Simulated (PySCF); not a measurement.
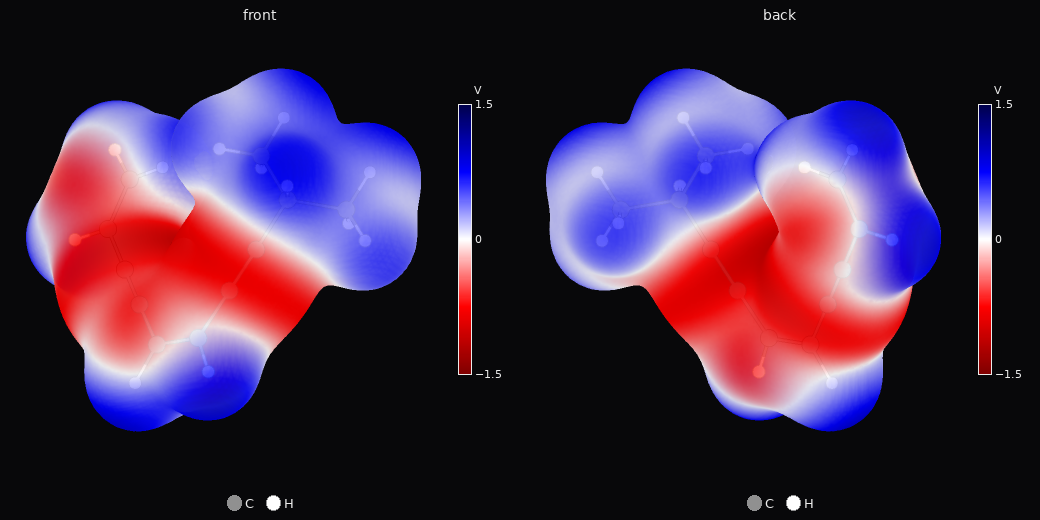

Figure 1: C11H12 (SMILES C=CC#C/C=C\C#CC(C)C). The electrostatic potential painted on the density surface at 0.002 e/bohr³, seen from the front and from behind; the colour scale runs from red (negative) to blue (positive).

Geometry: PBE0-D3(BJ)/def2-SVP.

The calculation used PBE0/def2-SVPD, SCF density, gas phase in PySCF.

```yaml
atoms:
  - { symbol: C, position_ang: [2.8317, 1.9938, 0.8636] }
  - { symbol: C, position_ang: [3.4560, 0.8053, 0.9236] }
  - { symbol: C, position_ang: [2.8464, -0.4322, 0.6007] }
  - { symbol: C, position_ang: [2.3203, -1.4988, 0.3236] }
  - { symbol: C, position_ang: [1.6976, -2.7223, 0.0012] }
  - { symbol: C, position_ang: [0.3941, -2.8427, -0.3627] }
  - { symbol: C, position_ang: [-0.5098, -1.7602, -0.4608] }
  - { symbol: C, position_ang: [-1.2805, -0.8215, -0.5440] }
  - { symbol: C, position_ang: [-2.1709, 0.3347, -0.6102] }
  - { symbol: C, position_ang: [-1.3815, 1.6368, -0.4482] }
  - { symbol: C, position_ang: [-3.2985, 0.2235, 0.4208] }
  - { symbol: H, position_ang: [3.3573, 2.9144, 1.1269] }
  - { symbol: H, position_ang: [1.7869, 2.0708, 0.5515] }
  - { symbol: H, position_ang: [4.5056, 0.7641, 1.2397] }
  - { symbol: H, position_ang: [2.3110, -3.6281, 0.0478] }
  - { symbol: H, position_ang: [0.0125, -3.8423, -0.5963] }
  - { symbol: H, position_ang: [-2.6313, 0.3346, -1.6158] }
  - { symbol: H, position_ang: [-0.5816, 1.7128, -1.1986] }
  - { symbol: H, position_ang: [-0.9180, 1.6812, 0.5496] }
  - { symbol: H, position_ang: [-2.0473, 2.5063, -0.5584] }
  - { symbol: H, position_ang: [-3.8721, -0.7047, 0.2863] }
  - { symbol: H, position_ang: [-2.8888, 0.2253, 1.4424] }
  - { symbol: H, position_ang: [-3.9890, 1.0754, 0.3247] }
```

Which sites attract a positive test charge, and which a negative one?

A positive charge is drawn to the negative regions and a negative charge to the positive ones. The most negative region (about −1.1 V) lies over C3, C4, C7 and C8, the most positive (about +0.9 V) over H12, H14, H15 and H16.

Run time: the TDDFT PBE0/def2-SVPD run behind this (23 atoms in its input) took 82 s on 2 threads of Intel Xeon Platinum 8259CL, with a peak memory of 1.8 GiB. The host was shared, so the time is rough.
